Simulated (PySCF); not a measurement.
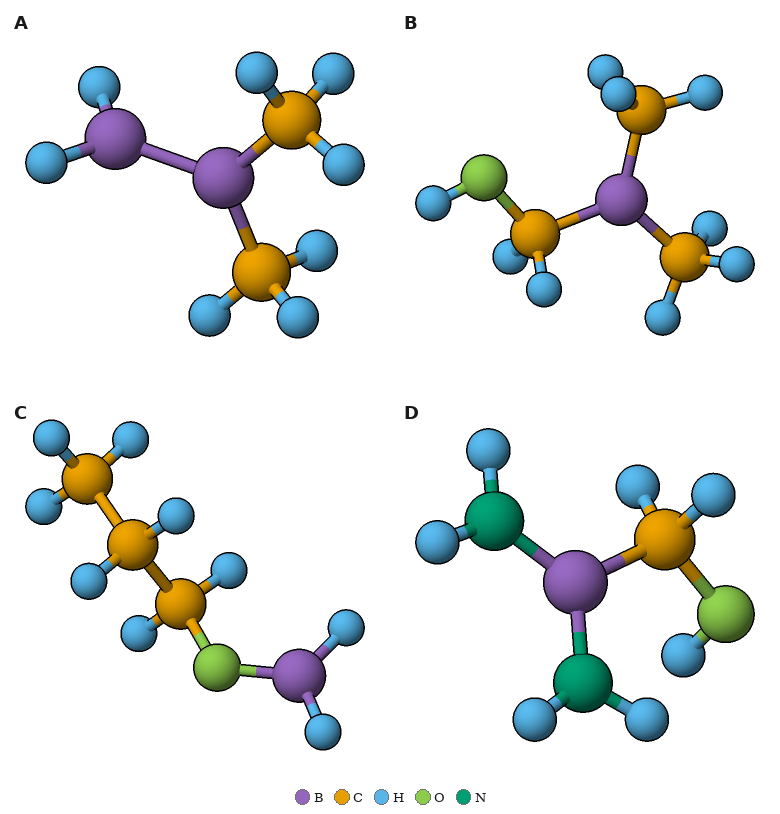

Source: calculation with PySCF.

```xyz
14
charge 0, multiplicity 1
C    -1.2744   -1.1539   -0.1474
B    -0.2492   -0.0281    0.2468
C    -0.6947    1.4522    0.4893
C     1.2654   -0.4185    0.4225
O     2.0908    0.6680    0.7563
H    -1.7246   -0.8971   -1.1234
H    -2.1200   -1.1625    0.5624
H    -0.8621   -2.1721   -0.2158
H    -1.7272    1.6914    0.1976
H    -0.5856    1.6455    1.5735
H     0.0120    2.1543    0.0178
H     1.5781   -0.9234   -0.5204
H     1.2926   -1.2290    1.1879
H     2.9982    0.3581    0.8225
```

Which picture belongs to the input above?

Answer. B. The file holds C3H9BO, `CB(C)CO`.

Timing: 4 timed runs behind this (inputs of 12 to 14 atoms) took 14 to 41 s of wall time each, on one thread of Arm Neoverse V1. The hosts were shared, so the times are rough.
